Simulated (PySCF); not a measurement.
**C₃H₁₁ClSi₂: density, localisation and related maps**

Input file:

```
{"job": {"kind": "nmr", "xc": "PBE0", "basis": "pcSseg-1"}, "charge": 0, "multiplicity": 1}
C      0.558048    -0.685053     0.846104
C     -0.622843    -0.424163    -0.073763
Si    -1.325572    -1.955264    -0.946815
C      1.022848     0.521124     1.639995
Si     1.622413     1.977513     0.586095
Cl     0.130105    -2.026516     1.999096
H      1.396966    -1.097749     0.264880
H     -0.311239     0.292159    -0.855376
H     -1.435355     0.066243     0.489880
H     -0.205822    -2.837343    -1.397571
H     -2.255408    -2.726220    -0.074172
H     -2.083070    -1.495934    -2.153056
H      1.851513     0.227867     2.305141
H      0.206441     0.872785     2.293536
H      0.482619     2.695714    -0.060529
H      2.362201     2.939188     1.457103
H      2.540180     1.485290    -0.488607
```

Launched as:

```sh
OMP_NUM_THREADS=1 python cluster_run.py task.json out
```

Geometry: PBE0-D3(BJ)/def2-SVP.

The calculation used PBE0/pcSseg-1, SCF density, gas phase, non-relativistic (PySCF 2.14.0).

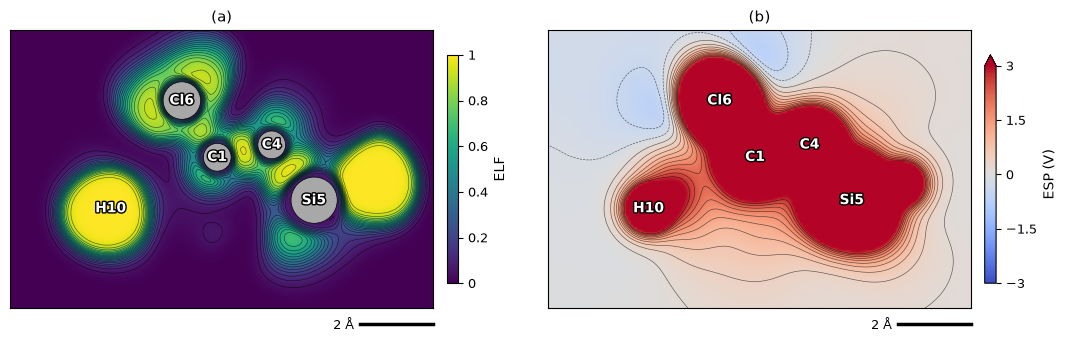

Figure 1. (a) electron localisation function; (b) electrostatic potential on the plane of atoms C1, C4 and Si5. Grey discs cover the atomic cores in the ELF map.

> Describe what can be read from this map.

The plane passes through C, Si, Cl and H nuclei. C–C (1.52 Å): the ELF peaks at about 0.95 between the atoms: a covalent bond. C–Cl (1.82 Å): the ELF peaks at about 0.90 between the atoms (a covalent bond). C–Si (1.90 Å): the ELF peaks at about 0.95 between the atoms, as expected for a shared electron pair. The ELF also peaks beside Cl6, away from the bonds: lone-pair regions. In this plane, outside the dense part of the molecule, the potential is most negative (−0.7 V) near Cl6.

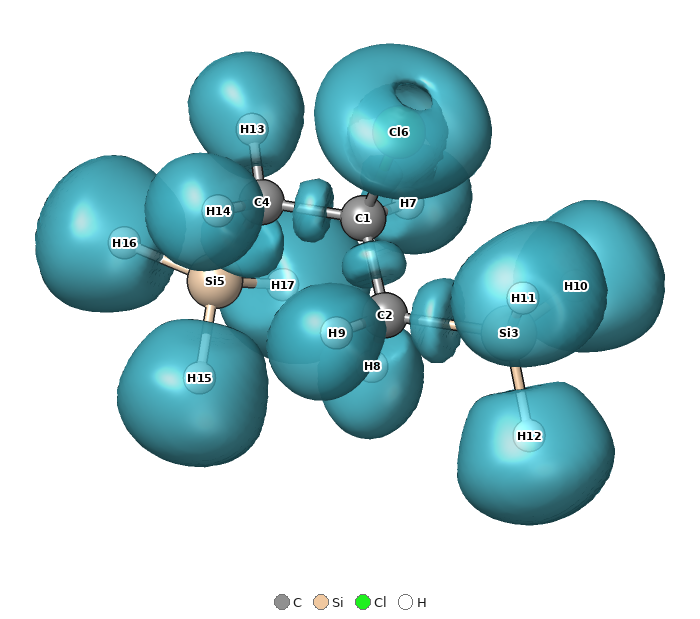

Figure 2. Isosurface of the ELF at 0.8 (cyan), seen at a tilt. Only the valence region is drawn (cores and ρ < 0.01 e/Å³ removed).

> Where are the electrons localised?

The surface consists of two regions between bonded C–C atoms (shared pairs), one region between bonded C–Cl atoms (shared pairs), two regions between bonded C–Si atoms (shared pairs), eleven regions around hydrogen nuclei and one ring or bowl of non-bonding electrons around Cl.

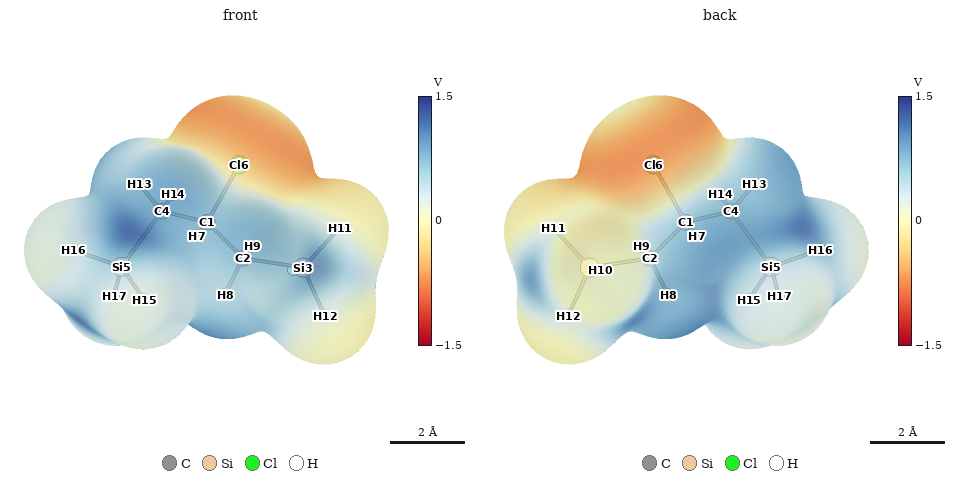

Figure 3. The electrostatic potential painted on the density surface at 0.002 e/bohr³, seen from the front and from behind; red is negative and blue positive.

> Describe the electrostatic potential map.

The most negative region (about −0.7 V) lies over Cl6, the most positive (about +1.2 V) over Si5.

> How polar is the molecule by this calculation?

Its dipole moment is 1.83 D.

Cost: the PBE0/pcSseg-1 NMR shielding run behind this (17 atoms in its input) took 30 s on one thread of Arm Neoverse V2, with a peak memory of 0.89 GiB. The host was shared with other jobs, which can slow a run.
